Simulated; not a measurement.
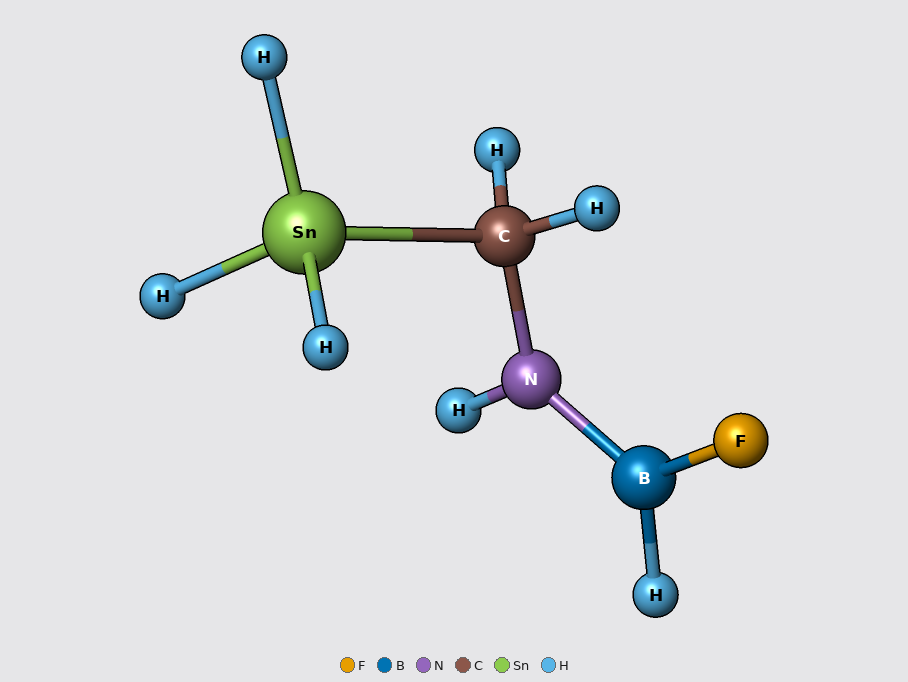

Sticks follow a distance rule. Harmonic vibrations computed with RKS PBE0-D4/def2-TZVP, core potentials on Sn at a stationary point of the same level.

Q: Is this a minimum or a saddle point?

A: A minimum: no imaginary frequency, and the lowest mode lies at 40 cm⁻¹.

Q: List the wavenumbers.

A: 30 modes: 40, 76, 148, 213, 320, 389, 410, 565, 626, 643, 681, 717, 727, 792, 895, 943, 1090, 1157, 1226, 1238, 1401, 1473, 1538, 1927, 1935, 1949, 2634, 3067, 3144, 3644 cm⁻¹.

The PBE0-D4/def2-TZVP vibrational analysis behind this (12 atoms in its input) took 3.5 min (wall time) on 4 threads (processor not recorded). The program was a development build.
